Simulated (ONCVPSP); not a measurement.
# Cl: generating and testing an ONCV potential

Do these settings give a usable potential? It is generated, then checked for transferability, scattering, ghosts and hardness.

Method: ONCVPSP 4.0.1.1 (patched build), PBE, scalar-relativistic.

**1. Starting point**

Typed settings, in words:

| Item | Value |
| --- | --- |
| element | chlorine (Cl, Z = 17) |
| type | optimised norm-conserving Vanderbilt (ONCV) |
| frozen core | [He] |
| valence charge | 15 |
| reference configuration | 2s2 2p6 3s2 3p5 |
| partial waves | 2s+3s: rc 0.80 bohr, ncon 4, nbas 8, qcut 17.9 1/bohr, 2 projectors; 2p+3p: rc 0.65 bohr, ncon 4, nbas 7, qcut 17.4 1/bohr, 2 projectors; d scattering state at 0.02 Ha: rc 0.65 bohr, ncon 4, nbas 9, qcut 14.6 1/bohr, 3 projectors, debl 3.2 Ha |
| local potential | polynomial inside 0.50 bohr (lpopt 5, dvloc0 0 Ha) |
| core correction | polynomial model core, fcfact 0.45 |

The nodes and maxima of the atom's own shells, from an earlier all-electron run, set the scale for the radii.

All-electron outer shells of the reference configuration (PBE, scalar-relativistic, ld1.x):

| shell | level (eV) | outermost node (bohr) | outermost maximum (bohr) |
| --- | --- | --- | --- |
| 1s | -2751.31 | – | 0.06 |
| 2s | -252.70 | 0.12 | 0.36 |
| 2p | -191.63 | – | 0.30 |
| 3s | -20.69 | 0.55 | 1.29 |
| 3p | -8.59 | 0.53 | 1.43 |

**2. The generation run**

The input, Cl.dat:

```
# ATOM AND REFERENCE CONFIGURATION
# atsym  z   nc   nv     iexc    psfile
  Cl 17.00    1    4        4      upf
#
#   n    l    f
    1    0    2.00
    2    0    2.00
    2    1    6.00
    3    0    2.00
    3    1    5.00
#
# PSEUDOPOTENTIAL AND OPTIMIZATION
# lmax
    2
#
#   l,   rc,      ep,       ncon, nbas, qcut
    0    0.80    0.00    4    8   17.90
    1    0.65    0.00    4    7   17.40
    2    0.65    0.02    4    9   14.60
#
# LOCAL POTENTIAL
# lloc, lpopt,  rc(5),   dvloc0
    4    5    0.50    0.00
#
# VANDERBILT-KLEINMAN-BYLANDER PROJECTORs
# l, nproj, debl
    0    2    3.00
    1    2    1.60
    2    3    3.20
#
# MODEL CORE CHARGE
# icmod, fcfact, rcfact
    1    0.45    0.00
#
# LOG DERIVATIVE ANALYSIS
# epsh1, epsh2, depsh
  -11.00    5.00    0.04
#
# OUTPUT GRID
# rlmax, drl
    6.00    0.01
#
# TEST CONFIGURATIONS
# ncnf
    4
# nvcnf
#   n    l    f
    4
    2    0    2.00
    2    1    6.00
    3    0    2.00
    3    1    4.00
#
    4
    2    0    2.00
    2    1    6.00
    3    0    2.00
    3    1    3.00
#
    4
    2    0    2.00
    2    1    6.00
    3    0    2.00
    3    1    2.00
#
    4
    2    0    2.00
    2    1    6.00
    3    0    2.00
    3    1    1.00
#
```

Started as:

```
$ oncvpsp.x < Cl.dat > Cl.out
```

The output, Cl.out (without the consistency checks and plot data):

```text
ONCVPSP  (Optimized Norm-Conservinng Vanderbilt PSeudopotential)
scalar-relativistic version 4.0.1.1, modified

#   n    l    f        energy (Ha)
    1    0    2.00    -1.0110868E+02
    2    0    2.00    -9.2864454E+00
    2    1    6.00    -7.0422518E+00
    3    0    2.00    -7.6041725E-01
    3    1    5.00    -3.1586689E-01

Reference configufation results
  iterations    23
  all-electron total energy (Ha)   -4.61433302D+02

Begin loop to  construct optimized pseudo wave functions
and semi-local pseudopoentials for all angular momenta

Calculating optimized projector #   1

 for l=   0

    Fraction of norm inside rc  0.951762
    Optimizing pswf for qcut=  17.90 a_B^-1,  ecut= 160.20 Ha
    Residual kinetic energy error=  2.33D-08 Ha

    Energy error per electron        Cutoff
         Ha          eV             Ha
         0.01000     0.27211       38.72
         0.00100     0.02721       49.25
         0.00010     0.00272       92.56
         0.00001     0.00027      113.00

Calculating optimized projector #   2

 for l=   0

    Fraction of norm inside rc  0.069715
    Optimizing pswf for qcut=  17.90 a_B^-1,  ecut= 160.20 Ha
    Residual kinetic energy error=  2.98D-08 Ha

    Energy error per electron        Cutoff
         Ha          eV             Ha
         0.01000     0.27211       31.99
         0.00100     0.02721       66.26
         0.00010     0.00272      103.53
         0.00001     0.00027      124.77

Calculating optimized projector #   1

 for l=   1

    Fraction of norm inside rc  0.885470
    Optimizing pswf for qcut=  17.38 a_B^-1,  ecut= 151.08 Ha
    Residual kinetic energy error=  1.82D-03 Ha

    Energy error per electron        Cutoff
         Ha          eV             Ha
         0.01000     0.27211      132.36
         0.00100     0.02721      194.95
         0.00010     0.00272      353.87
         0.00001     0.00027      507.45

Calculating optimized projector #   2

 for l=   1

    Fraction of norm inside rc  0.034033
    Optimizing pswf for qcut=  17.38 a_B^-1,  ecut= 151.08 Ha
    Residual kinetic energy error=  5.96D-04 Ha

    Energy error per electron        Cutoff
         Ha          eV             Ha
         0.01000     0.27211      114.62
         0.00100     0.02721      144.93
         0.00010     0.00272      237.31
         0.00001     0.00027      416.13

   Wellstate for l =  2  n =  3
     eigenvalue =   0.0200
     asymptotic potential =   0.5200
     half-point radius = 89.6396

   Wellstate for l =  2  n =  4
     eigenvalue =   3.2200
     asymptotic potential =   3.7200
     half-point radius =  2.0470

   Wellstate for l =  2  n =  5
     eigenvalue =   6.4200
     asymptotic potential =   6.9200
     half-point radius =  2.0767

Calculating optimized projector #   1

 for l=   2

    Fraction of norm inside rc  0.000001
    Optimizing pswf for qcut=  14.62 a_B^-1,  ecut= 106.94 Ha
    Residual kinetic energy error=  9.28D-04 Ha

    Energy error per electron        Cutoff
         Ha          eV             Ha
         0.01000     0.27211        0.00
         0.00100     0.02721       64.21

Calculating optimized projector #   2

 for l=   2

    Fraction of norm inside rc  0.056797
    Optimizing pswf for qcut=  14.62 a_B^-1,  ecut= 106.94 Ha
    Residual kinetic energy error=  3.83D-04 Ha

    Energy error per electron        Cutoff
         Ha          eV             Ha
         0.01000     0.27211       62.88
         0.00100     0.02721       95.00
         0.00010     0.00272      126.22
         0.00001     0.00027      318.24

Calculating optimized projector #   3

 for l=   2

    Fraction of norm inside rc  0.052724
    Optimizing pswf for qcut=  14.62 a_B^-1,  ecut= 106.94 Ha
    Residual kinetic energy error=  6.94D-04 Ha

    Energy error per electron        Cutoff
         Ha          eV             Ha
         0.01000     0.27211       70.34
         0.00100     0.02721      102.35
         0.00010     0.00272      166.46
         0.00001     0.00027      374.59

Construct Vanderbilt / Kleinmman-Bylander projectors

B matrix Hermiticity error, ll=   0
   1   2    1.6805E-03

  Orthonormal projector coefficients  1.9953E+01  3.7068E+00

B matrix Hermiticity error, ll=   1
   1   2    1.0665E-03

  Orthonormal projector coefficients -2.1345E+01 -7.8254E+00

B matrix Hermiticity error, ll=   2
   1   2    5.0959E-07
   1   3   -1.1354E-06
   2   3    1.3347E-04

  Orthonormal projector coefficients -5.7756E+02 -1.3529E+01 -2.9329E+00

Model core correction analysis
  based on d2Exc/dn_idn_j

d2excae - all-electron derivatives

   -1.057283D-01   -9.428431D-02   -4.594972D-03   -2.494724D-03
   -9.440040D-02   -1.054456D-01   -4.804381D-03   -4.045124D-03
   -6.836295D-03   -6.637397D-03   -1.692014D-04   -1.170894D-04
   -3.920107D-03   -5.208912D-03   -7.843223D-05   -1.588447D-04

d2excps - pseudofunction derivatives with no core correction

   -1.067767D-01   -9.945840D-02   -5.388522D-03   -3.427818D-03
   -9.957443D-02   -1.059565D-01   -4.969301D-03   -3.986130D-03
   -7.630260D-03   -6.802381D-03   -2.751872D-04   -1.827000D-04
   -4.853164D-03   -5.149837D-03   -1.440692D-04   -1.602894D-04

rms 2nd derivative error    1.903692E-03

Polynomial model core charge

d2excps - pseudofunction derivatives with core correction

   -9.565302D-02   -9.788212D-02   -4.138865D-03   -3.267104D-03
   -9.799578D-02   -1.058806D-01   -4.767519D-03   -3.938901D-03
   -6.380026D-03   -6.600582D-03   -1.357770D-04   -1.639779D-04
   -4.692233D-03   -5.102596D-03   -1.253468D-04   -1.546419D-04

rms 2nd derivative error    2.841789E-03

Pseudoatom total energy -180.061090

Diagnostic tests using Vanderbilt-Kleinman-Bylander pseudopotentials
  1 or more projectors used as specified by nproj input data

   l    rcore       rmatch      e in        delta e   norm test  slope test

   0   0.8003394   0.8246394  -9.2864454   0.0000422   1.0003111   1.0002801
   0   0.8003394   0.8246394  -0.7604173   0.0000440   1.0000929   1.0000700

   1   0.6530446   0.6728724  -7.0422518  -0.0001056   1.0002870   1.0003393
   1   0.6530446   0.6728724  -0.3158669   0.0000667   1.0002062   1.0001991

   2   0.6530446   0.6728724   0.0200000   0.0001161   1.0002370   1.0002370
   2   0.6530446   0.6728724   3.2200000   0.0001742   1.0003373   1.0003373
run_diag: lschvkbbe ERROR   3   3   2  60  6.41999998E+00  6.00299808E+00
   2   0.6530446   0.6728724   6.4200000  -0.4170019   0.9748249   1.3478106

 Testing for bound ghosts
   n   l    E NL Schr. Eq   E Basis Diag.   E Cutoff

   1   0       -9.286403       -9.286398    412.02
   2   0       -0.760373       -0.507086    412.02

   2   1       -7.042357       -7.041962    522.89
   3   1       -0.315800        0.610328    522.89

 Testing for highly-localized positive-energy ghosts
       l    <radius>/rc     E Basis Diag.   E Cutoff

       2        0.496258        7.628831   1292.60  WARNING - GHOST(+)

       2        0.931861      472.112981   1292.60  WARNING - GHOST(+)

Test configuration 0

   n   l     f        eae           eps        diff
   1   0  2.0000 -101.10868280
   2   0  2.0000   -9.28644538   -9.28640319    4.22D-05
   2   1  6.0000   -7.04225176   -7.04235733   -1.06D-04
   3   0  2.0000   -0.76041725   -0.76037323    4.40D-05
   3   1  5.0000   -0.31586689   -0.31580021    6.67D-05

    Total energies and differences
      AE_ref= -4.61433302D+02  AE_tst= -4.61433302D+02  dif=  0.00D+00
      PS_ref= -1.80061090D+02  PS_tst= -1.80061090D+02  dif=  4.55D-13
      PSP excitation error= -4.55D-13

Test configuration 1

   n   l     f        eae           eps        diff
   1   0  2.0000 -101.58997250
   2   0  2.0000   -9.75782389   -9.75768402    1.40D-04
   2   1  6.0000   -7.51474620   -7.51382557    9.21D-04
   3   0  2.0000   -1.17943899   -1.17939043    4.86D-05
   3   1  4.0000   -0.71388463   -0.71375175    1.33D-04

    Total energies and differences
      AE_ref= -4.61433302D+02  AE_tst= -4.60923400D+02  dif=  5.10D-01
      PS_ref= -1.80061090D+02  PS_tst= -1.79551239D+02  dif=  5.10D-01
      PSP excitation error=  5.18D-05

Test configuration 2

   n   l     f        eae           eps        diff
   1   0  2.0000 -102.16287788
   2   0  2.0000  -10.31132582  -10.31118190    1.44D-04
   2   1  6.0000   -8.07035097   -8.06768605    2.66D-03
   3   0  2.0000   -1.65066312   -1.65060961    5.35D-05
   3   1  3.0000   -1.16439521   -1.16412389    2.71D-04

    Total energies and differences
      AE_ref= -4.61433302D+02  AE_tst= -4.59988241D+02  dif=  1.45D+00
      PS_ref= -1.80061090D+02  PS_tst= -1.78616203D+02  dif=  1.44D+00
      PSP excitation error=  1.75D-04

Test configuration 3

   n   l     f        eae           eps        diff
   1   0  2.0000 -102.81896836
   2   0  2.0000  -10.93703232  -10.93697088    6.14D-05
   2   1  6.0000   -8.69929363   -8.69404388    5.25D-03
   3   0  2.0000   -2.16371979   -2.16363787    8.19D-05
   3   1  2.0000   -1.65791535   -1.65738032    5.35D-04

    Total energies and differences
      AE_ref= -4.61433302D+02  AE_tst= -4.58580469D+02  dif=  2.85D+00
      PS_ref= -1.80061090D+02  PS_tst= -1.77208721D+02  dif=  2.85D+00
      PSP excitation error=  4.65D-04

Test configuration 4

   n   l     f        eae           eps        diff
   1   0  2.0000 -103.55345251
   2   0  2.0000  -11.62888412  -11.62895980   -7.57D-05
   2   1  6.0000   -9.39564964   -9.38684441    8.81D-03
   3   0  2.0000   -2.71129017   -2.71112896    1.61D-04
   3   1  1.0000   -2.18760453   -2.18661745    9.87D-04

    Total energies and differences
      AE_ref= -4.61433302D+02  AE_tst= -4.56660580D+02  dif=  4.77D+00
      PS_ref= -1.80061090D+02  PS_tst= -1.75289447D+02  dif=  4.77D+00
      PSP excitation error=  1.08D-03
```

Run time: 4.5 s. Hardware: 1 thread of Intel Xeon 6975P-C, shared host.

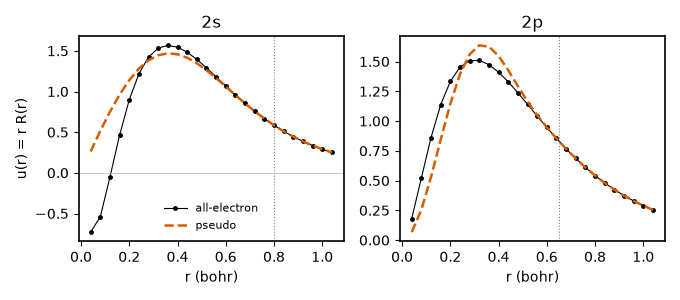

All-electron and pseudo partial waves (2s, 2p), with the matching radii dotted. The curves join 26 sampled radii.

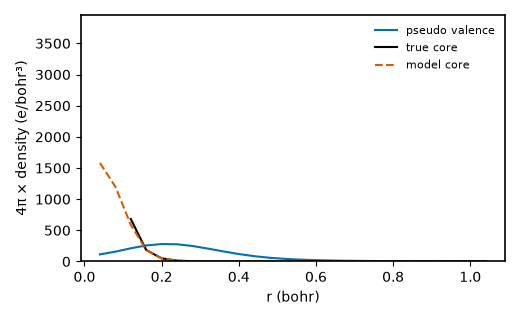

Valence density, true core and model core. The true core is left out near the nucleus, where the program caps it.

**3. The configuration tests of the same run**

Energies count from the reference configuration 2s2 2p6 3s2 3p5; the error is all-electron less pseudo.

```csv
valence configuration,charge,ΔE all-electron (eV),error AE − PS (meV)
2s2 2p6 3s2 3p4,+1,13.875,+1.4
2s2 2p6 3s2 3p3,+2,39.322,+4.8
2s2 2p6 3s2 3p2,+3,77.630,+13
2s2 2p6 3s2 3p1,+4,129.872,+29
```

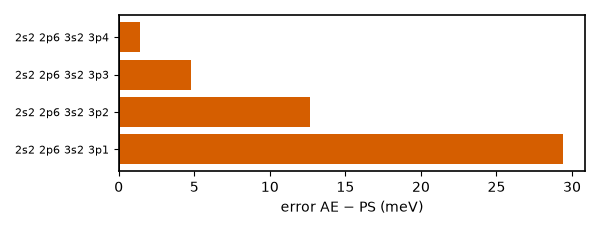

Error of the potential in each test configuration.

**4. Does it scatter like the atom?**

Taken from the files of the generation run. The phase is arctan(r·R′/R) of the radial function R, unwrapped, with energies in Ha. A pole is an energy at which the radial function vanishes at the test radius. The pseudo phase is shifted by a multiple of π to meet the all-electron one at the reference energy. Levels narrower than the energy grid can be missing from the poles. The last column is the largest difference on the grid between −0.5 and +0.5 Ha.

| channel | radius (bohr) | reference (Ha) | poles AE | poles PS | window around the reference with phases within 0.05 rad (Ha) | largest difference near zero (rad) |
| --- | --- | --- | --- | --- | --- | --- |
| s | 0.81 | -0.76 | -8.02 | -8.02 | the whole range | 0.000 |
| p | 0.66 | -0.32 | -4.36 | -4.36 | the whole range | 0.000 |
| d | 0.66 | 0.02 | none | none | the whole range | 0.000 |

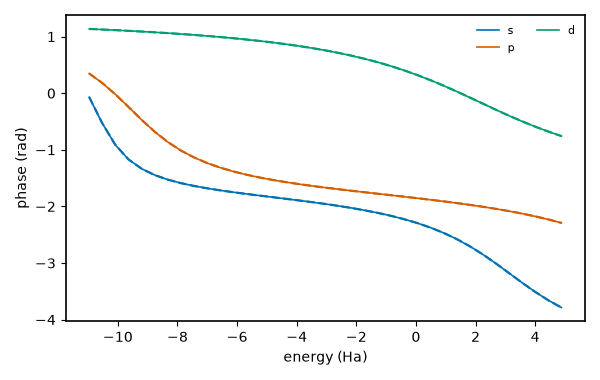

Phases by channel: all-electron solid, pseudo dashed.

**5. Plane-wave cutoff and ghosts**

From the same output: the cutoffs (Ha) at which the residual kinetic energy of the hardest occupied pseudo-wave falls to 1 and 0.1 mHa per electron are 195 Ha and 354 Ha.

The program's own ghost test: no bound ghost flagged; GHOST(+) flagged for d at 207.6 eV, d at 12846.8 eV.

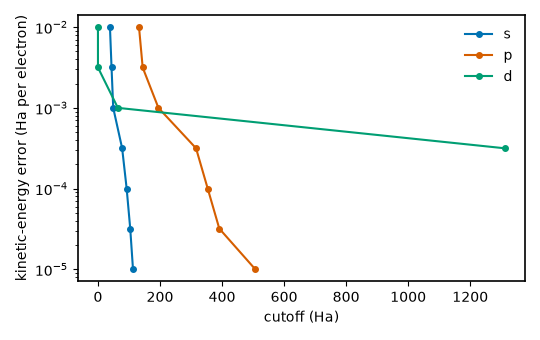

Convergence profile of the first projector's wave in each channel.

**6. Outcome**

```
                                                quantity                         value
  cutoffs for 1 and 0.1 mHa per electron, occupied waves             195 Ha and 354 Ha
                                            bound ghosts                    none found
                                          GHOST(+) flags    d at 208 eV, d at 12847 eV
                            largest test error (AE − PS)  +29 meV, for 2s2 2p6 3s2 3p1
largest phase difference near zero energy, channels read                     0.000 rad
 rms error of d²Exc/dn², without and with the model core             1.90 and 2.84 mHa
```

In words: By total energies transferability is fair: the largest error is 29 meV on 129.9 eV, for 2s2 2p6 3s2 3p1. That test lies far up in energy; among those under 40 eV, nearer to bonding, the largest error is 4.8 meV. By its cutoff, 195 Ha for the looser tolerance, it is very hard. At the looser tolerance the 2p wave is the slowest; 3p needs 145 Ha. It is free of bound ghosts as far as tested. Near zero energy the phases of the channels with partial waves agree within 0.001 rad. The program also flags highly localised states, GHOST(+) (d). All of this concerns the isolated atom, not yet a solid.
